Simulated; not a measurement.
Molecular dynamics, with input and output: BH2ClF2 (part 1 of 3)

The run: molecular dynamics of BH2ClF2. Method and program: RKS B3LYP-D4/def2-SVP.

It belongs to a series of runs on one base structure; here: dynamics from the highest image of the converged band. Figures and captions count atoms from 1; the log counts them from 0 in places.

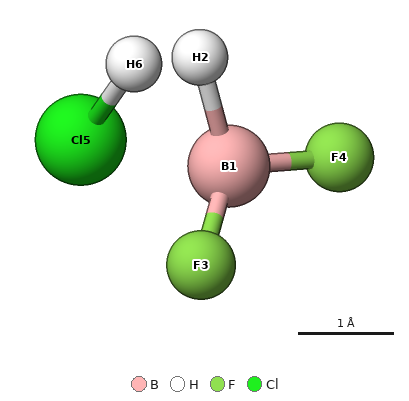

Figure 1. The structure as given in the input (ball-and-stick view, seen at a tilt; atoms are numbered from 1 in the order of the input).

The input
```yaml
crystal:
  periodic: [false, false, false]
  atoms:
    - { symbol: B, position_ang: [0.011313, -0.195202, 0.093662] }
    - { symbol: H, position_ang: [0.008576, 0.18863, 1.371017] }
    - { symbol: F, position_ang: [1.155077, 0.120446, -0.495206] }
    - { symbol: F, position_ang: [-1.155398, 0.056332, -0.480889] }
    - { symbol: Cl, position_ang: [0.071408, -2.235066, 0.656421] }
    - { symbol: H, position_ang: [0.037923, -0.858839, 1.414695] }
basis:
  gaussian: { orbitals: def2-SVP }
hamiltonian:
  xc: b3lyp
  dispersion: d4
md:
  timestep: 0.5
  n_steps: 200
  ensemble: nve
  temperature: 100.0
  initial_velocities: maxwell_boltzmann
  seed: 6582
```

Machine: 1 thread of Intel Xeon (Granite Rapids), 32 GiB of memory available, shared host.

Launched with:
```bash
dft run input.yaml --threads 1 --pin off --max-ram 2048MiB --backend cpu --events-out ev --progress --plain --runs-dir out
```

Output
```
Engine: dft, x86_64-unknown-linux-gnu
Functional definition: B3LYP
  parameter a0 = 0.2
  parameter ax = 0.72
  parameter ac = 0.81
  exchange = (1 - a0 - ax)*slater_x + ax*b88_x + a0*exact_x
  correlation = (1 - ac)*vwn_rpa_c + ac*lyp_c
730 factors; integrals over basis functions are off by at most 3.7e-4 eV
mean field evaluation 1: about -18657.2651 eV, gradient 3.5e1 eV
mean field evaluation 2: about -18655.0696 eV, gradient 5.3e1 eV
mean field evaluation 4: about -18659.0995 eV, gradient 5.4e-1 eV
mean field evaluation 8: about -18659.1410 eV, gradient 8.6e-2 eV
mean field -18659.14100440 eV, -685.7107842915 hartree, gradient 7.4e-6 eV, S^2 0.000000; 0 other end points of the search recorded, 0 dependent functions left out
the calculation of the forces begins
reference -18659.14118620 eV, -685.7107909728 hartree; 21, 21 occupied and 49, 49 virtual orbitals, 730 factors
md step     0: t =     0.00 fs  T =   100.0 K  F+E_penalty+E_count = -18659.28692534 eV  E_kin = 0.051704 eV  conserved = -18659.23522134 eV  (25 SCF iters)
these checks for a lower state are left out or cut short: starts, cluster_reference, orbital_swaps, neighbouring_geometries, increment
730 factors; integrals over basis functions are off by at most 3.7e-4 eV
mean field evaluation 16: about -18659.0991 eV, gradient 4.5e-1 eV
mean field -18659.14061260 eV, -685.7107698932 hartree, gradient 8.3e-6 eV, S^2 0.000000; 0 other end points of the search recorded, 0 dependent functions left out
the calculation of the forces begins
reference -18659.14079444 eV, -685.7107765757 hartree; 21, 21 occupied and 49, 49 virtual orbitals, 730 factors
md step     1: t =     0.50 fs  T =    99.4 K  F+E_penalty+E_count = -18659.28660064 eV  E_kin = 0.051381 eV  conserved = -18659.23522013 eV  (24 SCF iters)
[... from here on the SCF iterations and repeated set-up lines of each step are left out, up to the last step ...]
md step     2: t =     1.00 fs  T =    97.5 K  F+E_penalty+E_count = -18659.28565207 eV  E_kin = 0.050437 eV  conserved = -18659.23521505 eV  (24 SCF iters)
md step     3: t =     1.50 fs  T =    94.7 K  F+E_penalty+E_count = -18659.28416343 eV  E_kin = 0.048957 eV  conserved = -18659.23520639 eV  (25 SCF iters)
md step     4: t =     2.00 fs  T =    91.1 K  F+E_penalty+E_count = -18659.28227510 eV  E_kin = 0.047080 eV  conserved = -18659.23519473 eV  (24 SCF iters)
md step     5: t =     2.50 fs  T =    87.0 K  F+E_penalty+E_count = -18659.28017485 eV  E_kin = 0.044994 eV  conserved = -18659.23518085 eV  (23 SCF iters)
md step     6: t =     3.00 fs  T =    83.0 K  F+E_penalty+E_count = -18659.27808541 eV  E_kin = 0.042920 eV  conserved = -18659.23516566 eV  (24 SCF iters)
md step     7: t =     3.50 fs  T =    79.5 K  F+E_penalty+E_count = -18659.27624972 eV  E_kin = 0.041100 eV  conserved = -18659.23515019 eV  (24 SCF iters)
md step     8: t =     4.00 fs  T =    76.9 K  F+E_penalty+E_count = -18659.27491508 eV  E_kin = 0.039780 eV  conserved = -18659.23513542 eV  (23 SCF iters)
md step     9: t =     4.50 fs  T =    75.8 K  F+E_penalty+E_count = -18659.27431744 eV  E_kin = 0.039195 eV  conserved = -18659.23512231 eV  (23 SCF iters)
md step    10: t =     5.00 fs  T =    76.5 K  F+E_penalty+E_count = -18659.27466681 eV  E_kin = 0.039555 eV  conserved = -18659.23511169 eV  (23 SCF iters)
md step    11: t =     5.50 fs  T =    79.4 K  F+E_penalty+E_count = -18659.27613496 eV  E_kin = 0.041031 eV  conserved = -18659.23510422 eV  (22 SCF iters)
md step    12: t =     6.00 fs  T =    84.6 K  F+E_penalty+E_count = -18659.27884626 eV  E_kin = 0.043746 eV  conserved = -18659.23510030 eV  (23 SCF iters)
md step    13: t =     6.50 fs  T =    92.4 K  F+E_penalty+E_count = -18659.28287282 eV  E_kin = 0.047773 eV  conserved = -18659.23509984 eV  (23 SCF iters)
md step    14: t =     7.00 fs  T =   102.8 K  F+E_penalty+E_count = -18659.28823588 eV  E_kin = 0.053133 eV  conserved = -18659.23510284 eV  (23 SCF iters)
md step    15: t =     7.50 fs  T =   115.7 K  F+E_penalty+E_count = -18659.29491266 eV  E_kin = 0.059804 eV  conserved = -18659.23510833 eV  (23 SCF iters)
md step    16: t =     8.00 fs  T =   131.0 K  F+E_penalty+E_count = -18659.30285273 eV  E_kin = 0.067738 eV  conserved = -18659.23511482 eV  (30 SCF iters)
md step    17: t =     8.50 fs  T =   148.7 K  F+E_penalty+E_count = -18659.31200234 eV  E_kin = 0.076882 eV  conserved = -18659.23512051 eV  (30 SCF iters)
md step    18: t =     9.00 fs  T =   168.7 K  F+E_penalty+E_count = -18659.32233572 eV  E_kin = 0.087213 eV  conserved = -18659.23512312 eV  (30 SCF iters)
md step    19: t =     9.50 fs  T =   191.0 K  F+E_penalty+E_count = -18659.33389321 eV  E_kin = 0.098773 eV  conserved = -18659.23511986 eV  (30 SCF iters)
md step    20: t =    10.00 fs  T =   216.1 K  F+E_penalty+E_count = -18659.34682443 eV  E_kin = 0.111717 eV  conserved = -18659.23510761 eV  (25 SCF iters, 3 dispersion substeps)
md step    21: t =    10.50 fs  T =   244.4 K  F+E_penalty+E_count = -18659.36143118 eV  E_kin = 0.126347 eV  conserved = -18659.23508431 eV  (30 SCF iters, 3 dispersion substeps)
md step    22: t =    11.00 fs  T =   276.8 K  F+E_penalty+E_count = -18659.37818877 eV  E_kin = 0.143138 eV  conserved = -18659.23505087 eV  (30 SCF iters, 3 dispersion substeps)
md step    23: t =    11.50 fs  T =   314.7 K  F+E_penalty+E_count = -18659.39772294 eV  E_kin = 0.162710 eV  conserved = -18659.23501253 eV  (30 SCF iters, 3 dispersion substeps)
md step    24: t =    12.00 fs  T =   359.2 K  F+E_penalty+E_count = -18659.42072236 eV  E_kin = 0.185744 eV  conserved = -18659.23497822 eV  (30 SCF iters, 3 dispersion substeps)
md step    25: t =    12.50 fs  T =   411.6 K  F+E_penalty+E_count = -18659.44779507 eV  E_kin = 0.212837 eV  conserved = -18659.23495816 eV  (30 SCF iters, 3 dispersion substeps)
md step    26: t =    13.00 fs  T =   472.6 K  F+E_penalty+E_count = -18659.47930965 eV  E_kin = 0.244350 eV  conserved = -18659.23495932 eV  (31 SCF iters, 3 dispersion substeps)
md step    27: t =    13.50 fs  T =   542.1 K  F+E_penalty+E_count = -18659.51528982 eV  E_kin = 0.280308 eV  conserved = -18659.23498196 eV  (30 SCF iters, 3 dispersion substeps)
md step    28: t =    14.00 fs  T =   619.7 K  F+E_penalty+E_count = -18659.55542108 eV  E_kin = 0.320403 eV  conserved = -18659.23501777 eV  (30 SCF iters, 3 dispersion substeps)
md step    29: t =    14.50 fs  T =   704.3 K  F+E_penalty+E_count = -18659.59918539 eV  E_kin = 0.364132 eV  conserved = -18659.23505359 eV  (30 SCF iters, 3 dispersion substeps)
md step    30: t =    15.00 fs  T =   794.9 K  F+E_penalty+E_count = -18659.64606890 eV  E_kin = 0.410991 eV  conserved = -18659.23507802 eV  (30 SCF iters, 3 dispersion substeps)
md step    31: t =    15.50 fs  T =   891.0 K  F+E_penalty+E_count = -18659.69574468 eV  E_kin = 0.460658 eV  conserved = -18659.23508642 eV  (31 SCF iters, 3 dispersion substeps)
md step    32: t =    16.00 fs  T =   992.3 K  F+E_penalty+E_count = -18659.74814329 eV  E_kin = 0.513059 eV  conserved = -18659.23508418 eV  (29 SCF iters, 3 dispersion substeps)
md step    33: t =    16.50 fs  T =  1099.1 K  F+E_penalty+E_count = -18659.80337574 eV  E_kin = 0.568292 eV  conserved = -18659.23508422 eV  (29 SCF iters, 3 dispersion substeps)
md step    34: t =    17.00 fs  T =  1211.6 K  F+E_penalty+E_count = -18659.86155073 eV  E_kin = 0.626448 eV  conserved = -18659.23510228 eV  (29 SCF iters, 3 dispersion substeps)
md step    35: t =    17.50 fs  T =  1329.5 K  F+E_penalty+E_count = -18659.92256575 eV  E_kin = 0.687415 eV  conserved = -18659.23515059 eV  (29 SCF iters, 3 dispersion substeps)
md step    36: t =    18.00 fs  T =  1451.9 K  F+E_penalty+E_count = -18659.98593144 eV  E_kin = 0.750699 eV  conserved = -18659.23523273 eV  (29 SCF iters, 3 dispersion substeps)
md step    37: t =    18.50 fs  T =  1576.9 K  F+E_penalty+E_count = -18660.05064807 eV  E_kin = 0.815310 eV  conserved = -18659.23533824 eV  (25 SCF iters, 3 dispersion substeps)
md step    38: t =    19.00 fs  T =  1701.6 K  F+E_penalty+E_count = -18660.11521127 eV  E_kin = 0.879771 eV  conserved = -18659.23543991 eV  (28 SCF iters, 3 dispersion substeps)
md step    39: t =    19.50 fs  T =  1822.8 K  F+E_penalty+E_count = -18660.17797535 eV  E_kin = 0.942474 eV  conserved = -18659.23550098 eV  (28 SCF iters, 3 dispersion substeps)
md step    40: t =    20.00 fs  T =  1938.7 K  F+E_penalty+E_count = -18660.23788203 eV  E_kin = 1.002380 eV  conserved = -18659.23550240 eV  (28 SCF iters, 3 dispersion substeps)
md step    41: t =    20.50 fs  T =  2049.1 K  F+E_penalty+E_count = -18660.29491753 eV  E_kin = 1.059454 eV  conserved = -18659.23546395 eV  (28 SCF iters, 3 dispersion substeps)
md step    42: t =    21.00 fs  T =  2155.2 K  F+E_penalty+E_count = -18660.34976993 eV  E_kin = 1.114330 eV  conserved = -18659.23544028 eV  (28 SCF iters, 3 dispersion substeps)
md step    43: t =    21.50 fs  T =  2257.9 K  F+E_penalty+E_count = -18660.40291954 eV  E_kin = 1.167439 eV  conserved = -18659.23548049 eV  (28 SCF iters, 3 dispersion substeps)
md step    44: t =    22.00 fs  T =  2356.3 K  F+E_penalty+E_count = -18660.45388597 eV  E_kin = 1.218303 eV  conserved = -18659.23558257 eV  (29 SCF iters, 3 dispersion substeps)
md step    45: t =    22.50 fs  T =  2447.7 K  F+E_penalty+E_count = -18660.50126079 eV  E_kin = 1.265567 eV  conserved = -18659.23569335 eV  (29 SCF iters, 3 dispersion substeps)
md step    46: t =    23.00 fs  T =  2529.3 K  F+E_penalty+E_count = -18660.54350685 eV  E_kin = 1.307756 eV  conserved = -18659.23575061 eV  (29 SCF iters, 3 dispersion substeps)
md step    47: t =    23.50 fs  T =  2599.7 K  F+E_penalty+E_count = -18660.57988357 eV  E_kin = 1.344152 eV  conserved = -18659.23573149 eV  (28 SCF iters, 3 dispersion substeps)
md step    48: t =    24.00 fs  T =  2659.7 K  F+E_penalty+E_count = -18660.61081494 eV  E_kin = 1.375157 eV  conserved = -18659.23565781 eV  (30 SCF iters, 3 dispersion substeps)
md step    49: t =    24.50 fs  T =  2711.6 K  F+E_penalty+E_count = -18660.63755672 eV  E_kin = 1.401980 eV  conserved = -18659.23557689 eV  (29 SCF iters, 3 dispersion substeps)
md step    50: t =    25.00 fs  T =  2757.9 K  F+E_penalty+E_count = -18660.66147469 eV  E_kin = 1.425944 eV  conserved = -18659.23553072 eV  (30 SCF iters, 3 dispersion substeps)
md step    51: t =    25.50 fs  T =  2800.3 K  F+E_penalty+E_count = -18660.68338211 eV  E_kin = 1.447843 eV  conserved = -18659.23553936 eV  (30 SCF iters, 3 dispersion substeps)
md step    52: t =    26.00 fs  T =  2838.5 K  F+E_penalty+E_count = -18660.70322382 eV  E_kin = 1.467632 eV  conserved = -18659.23559177 eV  (30 SCF iters, 3 dispersion substeps)
md step    53: t =    26.50 fs  T =  2871.3 K  F+E_penalty+E_count = -18660.72023521 eV  E_kin = 1.484584 eV  conserved = -18659.23565100 eV  (30 SCF iters, 3 dispersion substeps)
md step    54: t =    27.00 fs  T =  2897.0 K  F+E_penalty+E_count = -18660.73351487 eV  E_kin = 1.497844 eV  conserved = -18659.23567075 eV  (30 SCF iters, 3 dispersion substeps)
md step    55: t =    27.50 fs  T =  2915.0 K  F+E_penalty+E_count = -18660.74276288 eV  E_kin = 1.507148 eV  conserved = -18659.23561490 eV  (25 SCF iters, 3 dispersion substeps)
md step    56: t =    28.00 fs  T =  2926.8 K  F+E_penalty+E_count = -18660.74876772 eV  E_kin = 1.513264 eV  conserved = -18659.23550411 eV  (30 SCF iters, 3 dispersion substeps)
md step    57: t =    28.50 fs  T =  2935.4 K  F+E_penalty+E_count = -18660.75313017 eV  E_kin = 1.517727 eV  conserved = -18659.23540322 eV  (30 SCF iters, 3 dispersion substeps)
md step    58: t =    29.00 fs  T =  2943.6 K  F+E_penalty+E_count = -18660.75731894 eV  E_kin = 1.521942 eV  conserved = -18659.23537730 eV  (30 SCF iters, 3 dispersion substeps)
md step    59: t =    29.50 fs  T =  2951.9 K  F+E_penalty+E_count = -18660.76169916 eV  E_kin = 1.526256 eV  conserved = -18659.23544349 eV  (30 SCF iters, 3 dispersion substeps)
md step    60: t =    30.00 fs  T =  2958.7 K  F+E_penalty+E_count = -18660.76529650 eV  E_kin = 1.529745 eV  conserved = -18659.23555194 eV  (30 SCF iters, 3 dispersion substeps)
md step    61: t =    30.50 fs  T =  2960.9 K  F+E_penalty+E_count = -18660.76652606 eV  E_kin = 1.530894 eV  conserved = -18659.23563207 eV  (30 SCF iters, 3 dispersion substeps)
md step    62: t =    31.00 fs  T =  2956.4 K  F+E_penalty+E_count = -18660.76423581 eV  E_kin = 1.528590 eV  conserved = -18659.23564541 eV  (30 SCF iters, 3 dispersion substeps)
md step    63: t =    31.50 fs  T =  2945.0 K  F+E_penalty+E_count = -18660.75826927 eV  E_kin = 1.522663 eV  conserved = -18659.23560632 eV  (30 SCF iters, 3 dispersion substeps)
md step    64: t =    32.00 fs  T =  2927.6 K  F+E_penalty+E_count = -18660.74925438 eV  E_kin = 1.513695 eV  conserved = -18659.23555943 eV  (30 SCF iters, 3 dispersion substeps)
md step    65: t =    32.50 fs  T =  2905.7 K  F+E_penalty+E_count = -18660.73792479 eV  E_kin = 1.502380 eV  conserved = -18659.23554434 eV  (30 SCF iters, 3 dispersion substeps)
md step    66: t =    33.00 fs  T =  2879.7 K  F+E_penalty+E_count = -18660.72447983 eV  E_kin = 1.488898 eV  conserved = -18659.23558196 eV  (30 SCF iters, 3 dispersion substeps)
md step    67: t =    33.50 fs  T =  2848.2 K  F+E_penalty+E_count = -18660.70827770 eV  E_kin = 1.472616 eV  conserved = -18659.23566140 eV  (30 SCF iters, 3 dispersion substeps)
md step    68: t =    34.00 fs  T =  2808.7 K  F+E_penalty+E_count = -18660.68798125 eV  E_kin = 1.452231 eV  conserved = -18659.23575004 eV  (30 SCF iters, 3 dispersion substeps)
md step    69: t =    34.50 fs  T =  2758.6 K  F+E_penalty+E_count = -18660.66209631 eV  E_kin = 1.426300 eV  conserved = -18659.23579659 eV  (30 SCF iters, 3 dispersion substeps)
md step    70: t =    35.00 fs  T =  2696.1 K  F+E_penalty+E_count = -18660.62976785 eV  E_kin = 1.394008 eV  conserved = -18659.23576013 eV  (30 SCF iters, 3 dispersion substeps)
md step    71: t =    35.50 fs  T =  2622.2 K  F+E_penalty+E_count = -18660.59141531 eV  E_kin = 1.355776 eV  conserved = -18659.23563912 eV  (30 SCF iters, 3 dispersion substeps)
md step    72: t =    36.00 fs  T =  2540.0 K  F+E_penalty+E_count = -18660.54874654 eV  E_kin = 1.313261 eV  conserved = -18659.23548585 eV  (26 SCF iters, 3 dispersion substeps)
md step    73: t =    36.50 fs  T =  2453.6 K  F+E_penalty+E_count = -18660.50397663 eV  E_kin = 1.268601 eV  conserved = -18659.23537547 eV  (30 SCF iters, 3 dispersion substeps)
md step    74: t =    37.00 fs  T =  2366.1 K  F+E_penalty+E_count = -18660.45873621 eV  E_kin = 1.223393 eV  conserved = -18659.23534368 eV  (30 SCF iters, 3 dispersion substeps)
md step    75: t =    37.50 fs  T =  2278.7 K  F+E_penalty+E_count = -18660.41354934 eV  E_kin = 1.178191 eV  conserved = -18659.23535883 eV  (30 SCF iters, 3 dispersion substeps)
md step    76: t =    38.00 fs  T =  2191.2 K  F+E_penalty+E_count = -18660.36828821 eV  E_kin = 1.132934 eV  conserved = -18659.23535412 eV  (30 SCF iters, 3 dispersion substeps)
md step    77: t =    38.50 fs  T =  2104.0 K  F+E_penalty+E_count = -18660.32314851 eV  E_kin = 1.087864 eV  conserved = -18659.23528424 eV  (30 SCF iters, 3 dispersion substeps)
md step    78: t =    39.00 fs  T =  2019.5 K  F+E_penalty+E_count = -18660.27931348 eV  E_kin = 1.044157 eV  conserved = -18659.23515600 eV  (30 SCF iters, 3 dispersion substeps)
md step    79: t =    39.50 fs  T =  1941.5 K  F+E_penalty+E_count = -18660.23885296 eV  E_kin = 1.003839 eV  conserved = -18659.23501396 eV  (30 SCF iters, 3 dispersion substeps)
md step    80: t =    40.00 fs  T =  1874.4 K  F+E_penalty+E_count = -18660.20403734 eV  E_kin = 0.969128 eV  conserved = -18659.23490938 eV  (30 SCF iters, 3 dispersion substeps)
md step    81: t =    40.50 fs  T =  1821.2 K  F+E_penalty+E_count = -18660.17653285 eV  E_kin = 0.941657 eV  conserved = -18659.23487576 eV  (30 SCF iters, 3 dispersion substeps)
md step    82: t =    41.00 fs  T =  1783.1 K  F+E_penalty+E_count = -18660.15687160 eV  E_kin = 0.921954 eV  conserved = -18659.23491719 eV  (30 SCF iters, 3 dispersion substeps)
md step    83: t =    41.50 fs  T =  1758.8 K  F+E_penalty+E_count = -18660.14438769 eV  E_kin = 0.909382 eV  conserved = -18659.23500608 eV  (31 SCF iters, 3 dispersion substeps)
md step    84: t =    42.00 fs  T =  1745.6 K  F+E_penalty+E_count = -18660.13765102 eV  E_kin = 0.902559 eV  conserved = -18659.23509222 eV  (31 SCF iters, 3 dispersion substeps)
md step    85: t =    42.50 fs  T =  1740.9 K  F+E_penalty+E_count = -18660.13524825 eV  E_kin = 0.900121 eV  conserved = -18659.23512721 eV  (23 SCF iters, 3 dispersion substeps)
md step    86: t =    43.00 fs  T =  1743.5 K  F+E_penalty+E_count = -18660.13653009 eV  E_kin = 0.901434 eV  conserved = -18659.23509563 eV  (24 SCF iters, 3 dispersion substeps)
md step    87: t =    43.50 fs  T =  1753.8 K  F+E_penalty+E_count = -18660.14184295 eV  E_kin = 0.906808 eV  conserved = -18659.23503486 eV  (23 SCF iters, 3 dispersion substeps)
md step    88: t =    44.00 fs  T =  1773.5 K  F+E_penalty+E_count = -18660.15197718 eV  E_kin = 0.916964 eV  conserved = -18659.23501365 eV  (23 SCF iters, 3 dispersion substeps)
```

Cost: the B3LYP-D4/def2-SVP dynamics run behind this (6 atoms in its input) took 3.7 min of wall time on one thread of Intel Xeon 6975P-C (Granite Rapids). The machine was shared, so the time is rough. The program was a development build.
